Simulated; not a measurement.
LaEu₄Au₈Si₇: geometry relaxation (part 1 of 4)

The run: geometry relaxation of LaEu₄Au₈Si₇ (defect cell, 20 atoms in the cell). Method and program: DFT PBE, scalar-relativistic, plane waves, PAW, spin-polarised.

It belongs to a series of runs on one base structure; here: La_Si, charge +0, atoms relaxed at the host's cell. Figures and captions count atoms from 1; the log counts them from 0 in places.

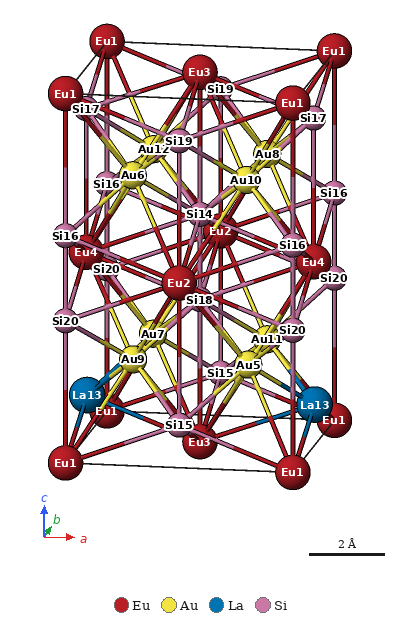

The structure as given in the input (ball-and-stick view of the cell of the calculation, seen slightly off an axis; atoms are numbered from 1 in the order of the input). An atom can appear more than once, as a periodic image.

## Key numbers

```csv
quantity,value
outcome,converged
electrons treated,259
free energy,−150970.8218 eV
Fermi energy,15.202 eV
gap on the k-point mesh,none (metallic)
net moment of the cell,27.61 μB
integrated absolute moment,28.03 μB
final volume,390.64 Å³
largest force (length of the vector) at the end,0.013 eV/Å
hardware,"8 threads of Arm Neoverse V1, 24 GiB of memory available, shared host"
wall time,32 min (CPU time 4.1 h)
peak memory,3.7 GiB
```

## Notes

The electronic state found may not be the lowest one. Spin–orbit coupling is left out, which matters for Au.

## Input file
```yaml
crystal:
  lattice:
    - [4.3815646558, -4.3815646558, 0.0]
    - [-4.3815646558, -4.3815646558, 0.0]
    - [0.0, 0.0, -10.1738880025]
  atoms:
    - { symbol: Eu, position: [0.0, 0.0, 0.0], spin: 7.38 }
    - { symbol: Eu, position: [0.5, 0.0, 0.5], spin: 7.38 }
    - { symbol: Eu, position: [0.5, 0.5, 0.0], spin: 7.38 }
    - { symbol: Eu, position: [0.0, 0.5, 0.5], spin: 7.38 }
    - { symbol: Au, position: [0.7564607324, 0.2580112715, 0.2495238395] }
    - { symbol: Au, position: [0.25, 0.25, 0.75] }
    - { symbol: Au, position: [0.2485550458, 0.7437545878, 0.2512920737] }
    - { symbol: Au, position: [0.75, 0.75, 0.75] }
    - { symbol: Au, position: [0.2512039343, 0.2513751101, 0.2514225419] }
    - { symbol: Au, position: [0.75, 0.25, 0.75] }
    - { symbol: Au, position: [0.7472318464, 0.7632302683, 0.2463741376] }
    - { symbol: Au, position: [0.25, 0.75, 0.75] }
    - { symbol: La, position: [0.0037880277, 0.5011884519, 0.1131651709] }
    - { symbol: Si, position: [0.5, 0.5, 0.6151911691] }
    - { symbol: Si, position: [0.5, 1.0, 0.1151911691] }
    - { symbol: Si, position: [0.0, 1.0, 0.6151911691] }
    - { symbol: Si, position: [-0.0005776551, 0.5000373921, 0.8887808643] }
    - { symbol: Si, position: [0.5, 0.5, 0.3848088309] }
    - { symbol: Si, position: [0.5, 1.0, 0.8848088309] }
    - { symbol: Si, position: [0.0, 1.0, 0.3848088309] }
basis:
  ecutwfc: 420
  xc_grid: 2
kpoints:
  mp_grid: { grid: [4, 4, 2], shift: [0.5, 0.5, 0.5] }
hamiltonian:
  xc: pbe
scf:
  occupations: { method: gaussian, width: 0.05 }
  lower_state_search: "off"
output:
  forces: true
  stress: false
  eigenvalues: true
  populations: true
  hubbard: { sites: [{ species: Eu, l: f }] }
  write_density: true
  write_potential: true
  elf: true
  volumetric_format: npy
magnetization:
  spin_polarized: true
relax:
  adjacent_minimum: "off"
  f_tol: 0.03
  max_steps: 40
```

Run as:
```bash
dft run input.yaml --threads 8 --pin off --max-ram 14336MiB --backend cpu --events-out ev --progress --plain --runs-dir out
```

## The program's output
```
Eu: projections on atomic orbitals take those of the free atom [Kr 4d10] 4f7 5s2 5p6 5d0 6s2, of charge +0.00 (hamiltonian.pseudopotentials.projection_atoms); the dataset's partial waves leave at most 1.0e-3 of an orbital's norm unspanned inside its sphere
La: projections on atomic orbitals take those of the free atom [Kr 4d10] 4f0 5s2 5p6 5d1 6s2, of charge +0.00 (hamiltonian.pseudopotentials.projection_atoms); the dataset's partial waves leave at most 1.9e-5 of an orbital's norm unspanned inside its sphere
Engine: dft, aarch64-unknown-linux-gnu
Pseudopotentials: kind: paw
Pseudopotential: Eu, paw, valence charge 17, recommended cutoff 420 eV (normal), Eu.paw
Pseudopotential: Au, paw, valence charge 19, recommended cutoff 420 eV (normal), Au.paw
Pseudopotential: La, paw, valence charge 11, recommended cutoff 420 eV (normal), La.paw
Pseudopotential: Si, paw, valence charge 4, recommended cutoff 420 eV (normal), Si.paw
Functional definition: PBE
  parameter kappa = 0.804
  parameter beta = 0.06672455060314922
  exchange = pbe_x(kappa = kappa, mu = beta*pi^2/3)
  correlation = pbe_c(beta = beta)
Crystal: 20 atoms, lattice volume = 390.639 Å³
Basis set: ecut = 420 eV, 7639 PW (Γ), exchange–correlation on 90×90×144 points (8 copies of the dense FFT grid, shifted against one another)
Bands: 174, of which v1, the nominal top of the filled ones, is band 130 counted from 1 (129 counted from 0)
Symmetry: 1 space group operations
Space group: P1 (ITA 1), of the structure as read, at distance tolerance 7.3e-5 Å
Magnetic group: BNS 1.1 (UNI 1), of the structure as read, at distance tolerance 7.3e-5 Å
k-points: 16 of 32 (time reversal used)
Non-local potential: Eu, projectors of the file, l = 0: 3, l = 1: 2, l = 2: 2, l = 3: 3
Non-local potential: Au, projectors of the file, l = 0: 3, l = 1: 2, l = 2: 2, l = 3: 1
Non-local potential: La, projectors of the file, l = 0: 3, l = 1: 2, l = 2: 2, l = 3: 3
Non-local potential: Si, projectors of the file, l = 0: 2, l = 1: 2, l = 2: 2
PAW form: soft (Blöchl's): semilocal exchange-correlation on the pseudo side does not see the compensation charge
PAW one-centre angular grid: Eu, 590 points (default); XC on 64 Gauss nodes
PAW one-centre angular grid: Au, 590 points (default); XC on 64 Gauss nodes
PAW one-centre angular grid: La, 590 points (default); XC on 64 Gauss nodes
PAW one-centre angular grid: Si, 110 points (default); XC on 64 Gauss nodes
Initial density: superposition of atomic densities (chi_scale 0.1, normalization cell, long waves kept (reshape's long-wave potential 0.28 eV rms))
Starting moments: Σ|m| = 29.52 μB on 4 of 20 sites
Initial wavefunctions: pseudopotential atomic-orbital guess
Functional: x = pbe(κ = 0.804, μ = 0.2195149727645171), c = pbe(β = 0.06672455060314922)
SCF iter   1: F=—  HF=-151025.092991 eV  |F-HF|=—  |Δ(HF+E_count)|=         —  Δρ=2.98e-1 (↑2.98e-1 ↓2.85e-1)  dr2=2.46e3  dr2_m=8.89e1  M=28.513 μB ∫|m|=28.980 μB  β_m=0.30  ethr=3.10e-3  ⟨swp⟩=6.1  Hψ=21314  notcnv=0  defer=4
preconditioner: auto → Kerker (q_TF=auto, 2.548 Å⁻¹)  [metal: Δε(μ)=0.001 eV  Ē_g=8.139 eV  σ=0.050 eV  W_gap=0.02  n_scr=108 (ndim 8)  ℏωp=25.6 eV  f_vac=0.000  D(μ)=43.29/eV (n_scr^D=618)]
spin=Collinear: Kerker preconditioning applied to the charge; magnetization (m = ρ↑ − ρ↓) channel mixes plain (no charge-response kernel on spin).
SCF iter   2: F=—  HF=-150994.067151 eV  |F-HF|=—  |Δ(HF+E_count)|=    3.10e1  Δρ=1.57e-1 (↑1.57e-1 ↓1.12e-1)  dr2=9.59e1  dr2_m=4.71e1  M=27.979 μB ∫|m|=28.722 μB  β_m=0.30  ethr=3.10e-3  ⟨swp⟩=6.8  Hψ=18998  notcnv=0  defer=808
SCF iter   3: F=—  HF=-150988.017283 eV  |F-HF|=—  |Δ(HF+E_count)|=    6.05e0  Δρ=2.68e-1 (↑2.68e-1 ↓9.43e-2)  dr2=5.22e2  dr2_m=5.67e1  M=22.713 μB ∫|m|=23.349 μB  β_m=0.30  ethr=3.10e-3  ⟨swp⟩=6.8  Hψ=11691  notcnv=0  defer=784
SCF iter   4: F=—  HF=-150982.694186 eV  |F-HF|=—  |Δ(HF+E_count)|=    5.32e0  Δρ=1.25e-1 (↑1.25e-1 ↓6.42e-2)  dr2=7.97e1  dr2_m=1.88e1  M=26.556 μB ∫|m|=27.140 μB  β_m=0.30  ethr=3.10e-3  ⟨swp⟩=4.5  Hψ=11933  notcnv=0  defer=752
SCF iter   5: F=—  HF=-150967.259909 eV  |F-HF|=—  |Δ(HF+E_count)|=    1.54e1  Δρ=1.07e-1 (↑1.07e-1 ↓7.17e-2)  dr2=3.53e1  dr2_m=2.24e1  M=25.988 μB ∫|m|=26.582 μB  β_m=0.30  ethr=3.10e-3  ⟨swp⟩=4.3  Hψ=15609  notcnv=0  defer=791
SCF iter   6: F=—  HF=-150967.276750 eV  |F-HF|=—  |Δ(HF+E_count)|=   1.68e-2  Δρ=8.65e-2 (↑8.65e-2 ↓5.25e-2)  dr2=8.27e0  dr2_m=1.68e1  M=28.560 μB ∫|m|=28.891 μB  β_m=1.00  ethr=3.10e-3  ⟨swp⟩=4.2  Hψ=13625  notcnv=0  defer=762
SCF iter   7: F=—  HF=-150966.010325 eV  |F-HF|=—  |Δ(HF+E_count)|=    1.27e0  Δρ=4.44e-2 (↑4.44e-2 ↓3.41e-2)  dr2=4.67e1  dr2_m=2.67e-1  M=27.780 μB ∫|m|=28.020 μB  β_m=0.30  ethr=3.10e-3  ⟨swp⟩=4.9  Hψ=14583  notcnv=0  defer=756
SCF iter   8: F=—  HF=-150965.596269 eV  |F-HF|=—  |Δ(HF+E_count)|=   4.14e-1  Δρ=1.82e-2 (↑1.82e-2 ↓5.83e-3)  dr2=2.32e0  dr2_m=3.21e-1  M=27.754 μB ∫|m|=28.243 μB  β_m=0.30  ethr=3.10e-3  ⟨swp⟩=5.0  Hψ=10155  notcnv=0  defer=799
SCF iter   9: F=—  HF=-150966.364796 eV  |F-HF|=—  |Δ(HF+E_count)|=   7.69e-1  Δρ=2.04e-2 (↑2.04e-2 ↓3.27e-3)  dr2=2.38e0  dr2_m=3.35e-1  M=27.025 μB ∫|m|=27.684 μB  β_m=0.30  ethr=8.94e-4  ⟨swp⟩=6.1  Hψ=10584  notcnv=0  defer=777
SCF iter  10: F=—  HF=-150966.896699 eV  |F-HF|=—  |Δ(HF+E_count)|=   5.32e-1  Δρ=2.42e-2 (↑2.42e-2 ↓3.54e-3)  dr2=2.81e0  dr2_m=5.18e-1  M=28.010 μB ∫|m|=28.526 μB  β_m=1.00  ethr=8.94e-4  ⟨swp⟩=6.2  Hψ=15380  notcnv=0  defer=784
SCF iter  11: F=—  HF=-150966.941786 eV  |F-HF|=—  |Δ(HF+E_count)|=   4.51e-2  Δρ=1.16e-2 (↑1.16e-2 ↓5.83e-3)  dr2=1.71e0  dr2_m=8.50e-2  M=27.392 μB ∫|m|=28.072 μB  β_m=0.30  ethr=8.94e-4  ⟨swp⟩=5.5  Hψ=11778  notcnv=0  defer=788
SCF iter  12: F=—  HF=-150966.869420 eV  |F-HF|=—  |Δ(HF+E_count)|=   7.24e-2  Δρ=1.23e-2 (↑1.23e-2 ↓5.16e-3)  dr2=1.19e0  dr2_m=1.08e-1  M=27.028 μB ∫|m|=27.691 μB  β_m=0.30  ethr=6.60e-4  ⟨swp⟩=4.7  Hψ=10539  notcnv=0  defer=785
SCF iter  13: F=—  HF=-150966.745125 eV  |F-HF|=—  |Δ(HF+E_count)|=   1.24e-1  Δρ=7.75e-3 (↑7.75e-3 ↓3.95e-3)  dr2=4.90e-1  dr2_m=5.05e-2  M=27.118 μB ∫|m|=27.866 μB  β_m=0.30  ethr=4.59e-4  ⟨swp⟩=4.7  Hψ=9789  notcnv=0  defer=805
SCF iter  14: F=—  HF=-150966.716955 eV  |F-HF|=—  |Δ(HF+E_count)|=   2.82e-2  Δρ=6.04e-3 (↑6.04e-3 ↓3.17e-3)  dr2=3.83e-1  dr2_m=3.28e-2  M=27.304 μB ∫|m|=28.100 μB  β_m=1.00  ethr=1.89e-4  ⟨swp⟩=6.3  Hψ=6928  notcnv=0  defer=811
SCF iter  15: F=—  HF=-150966.690497 eV  |F-HF|=—  |Δ(HF+E_count)|=   2.65e-2  Δρ=3.64e-3 (↑3.64e-3 ↓2.51e-3)  dr2=2.15e-1  dr2_m=5.49e-3  M=27.205 μB ∫|m|=28.070 μB  β_m=0.30  ethr=1.48e-4  ⟨swp⟩=4.4  Hψ=7306  notcnv=0  defer=798
Mixer restart at iter 15: flushing history
spin-set hold released at iteration 15 (site moments' squared step at or under half its running peak, from the soft ceiling on): the magnetisation degrees of freedom join the quasi-Newton model from the next iteration; the mixer history was flushed
SCF iter  16: F=—  HF=-150966.662544 eV  |F-HF|=—  |Δ(HF+E_count)|=   2.80e-2  Δρ=3.80e-3 (↑3.80e-3 ↓1.66e-3)  dr2=8.86e-2  dr2_m=1.26e-2  M=27.066 μB ∫|m|=27.903 μB  β_m=0.30  ethr=8.29e-5  ⟨swp⟩=5.6  Hψ=9683  notcnv=0  defer=810
SCF iter  17: F=—  HF=-150966.652664 eV  |F-HF|=—  |Δ(HF+E_count)|=   9.88e-3  Δρ=2.82e-3 (↑2.82e-3 ↓1.20e-3)  dr2=6.46e-2  dr2_m=5.46e-3  M=27.165 μB ∫|m|=28.049 μB  β_m=0.28  ethr=3.42e-5  ⟨swp⟩=4.9  Hψ=8030  notcnv=0  defer=818
SCF iter  18: F=—  HF=-150966.643952 eV  |F-HF|=—  |Δ(HF+E_count)|=   8.71e-3  Δρ=2.46e-3 (↑2.46e-3 ↓4.85e-4)  dr2=2.70e-2  dr2_m=5.39e-3  M=27.119 μB ∫|m|=27.997 μB  β_m=0.21  ethr=2.49e-5  ⟨swp⟩=5.0  Hψ=9982  notcnv=0  defer=817
SCF iter  19: F=—  HF=-150966.642564 eV  |F-HF|=—  |Δ(HF+E_count)|=   1.39e-3  Δρ=4.26e-4 (↑3.74e-4 ↓4.26e-4)  dr2=3.00e-3  dr2_m=1.35e-4  M=27.108 μB ∫|m|=27.987 μB  β_m=0.40  ethr=1.04e-5  ⟨swp⟩=2.9  Hψ=6081  notcnv=0  defer=811
SCF iter  20: F=—  HF=-150966.643436 eV  |F-HF|=—  |Δ(HF+E_count)|=   8.72e-4  Δρ=1.95e-3 (↑1.95e-3 ↓2.09e-4)  dr2=1.97e-2  dr2_m=3.45e-3  M=27.084 μB ∫|m|=27.963 μB  β_m=0.40  ethr=1.16e-6  ⟨swp⟩=3.4  Hψ=8682  notcnv=0  defer=815
SCF iter  21: F=—  HF=-150966.642721 eV  |F-HF|=—  |Δ(HF+E_count)|=   7.15e-4  Δρ=3.61e-4 (↑3.61e-4 ↓1.17e-4)  dr2=6.81e-4  dr2_m=1.19e-4  M=27.094 μB ∫|m|=27.984 μB  β_m=0.69  ethr=1.16e-6  ⟨swp⟩=2.6  Hψ=6102  notcnv=0  defer=812
SCF iter  22: F=—  HF=-150966.642697 eV  |F-HF|=—  |Δ(HF+E_count)|=   2.45e-5  Δρ=2.65e-4 (↑2.65e-4 ↓4.56e-5)  dr2=3.77e-4  dr2_m=6.18e-5  M=27.090 μB ∫|m|=27.985 μB  β_m=0.63  ethr=2.63e-7  ⟨swp⟩=2.1  Hψ=8428  notcnv=0  defer=811
SCF iter  23: F=—  HF=-150966.642728 eV  |F-HF|=—  |Δ(HF+E_count)|=   3.12e-5  Δρ=4.22e-4 (↑4.22e-4 ↓3.26e-5)  dr2=8.11e-4  dr2_m=1.60e-4  M=27.091 μB ∫|m|=27.989 μB  β_m=0.41  ethr=1.46e-7  ⟨swp⟩=3.0  Hψ=8415  notcnv=0  defer=811  recentre
SCF iter  24: F=—  HF=-150966.642678 eV  |F-HF|=—  |Δ(HF+E_count)|=   4.94e-5  Δρ=7.04e-5 (↑7.04e-5 ↓2.21e-5)  dr2=4.45e-5  dr2_m=4.67e-6  M=27.092 μB ∫|m|=27.991 μB  β_m=0.57  ethr=1.46e-7  ⟨swp⟩=2.1  Hψ=6033  notcnv=0  defer=811
SCF iter  25: F=—  HF=-150966.642679 eV  |F-HF|=—  |Δ(HF+E_count)|=   5.71e-7  Δρ=6.34e-5 (↑6.34e-5 ↓1.23e-5)  dr2=2.32e-5  dr2_m=3.58e-6  M=27.090 μB ∫|m|=27.990 μB  β_m=0.43  ethr=8.69e-9  ⟨swp⟩=21.0  Hψ=63060  notcnv=0
SCF iter  26: F=-150966.642675 eV  HF=-150966.642678 eV  |F-HF|=2.61e-6  |Δ(HF+E_count)|=   1.33e-6  Δρ=1.92e-5 (↑1.92e-5 ↓4.85e-6)  dr2=2.84e-6  dr2_m=2.91e-7  M=27.090 μB ∫|m|=27.993 μB  ethr=8.69e-9  ⟨swp⟩=12.5  Hψ=46853  notcnv=0
SCF 1 converged in 26 iterations: F = -150966.642675 eV  dr2 = 2.84e-6
  greatest PAW one-centre occupation: 1.000 electrons in one spin orbital (limit 2), on the Au atom at site 7 (counted from 0), in its partial waves of l = 0
relax step   1: F+E_penalty+E_count = -150966.64267498 eV  Δ(F+E_penalty+E_count) = +0.000e0 eV  max|allowed force component| = 7.351e0 eV/Å  Δτ_max = 0.0000 Å  (26 SCF iters, dr2 threshold 2.25e-5 eV, accepted)
Initial density: handed on by an earlier stage of this run
Starting moments: Σ|m| = 29.52 μB on 4 of 20 sites; this step starts from the density that it was given
Initial wavefunctions: those handed on with the density
iter 1 solved again at ethr=2.58e-4 eV; its pass at ethr=3.10e-3 eV (dr2=6.68e-1 eV) is discarded
```
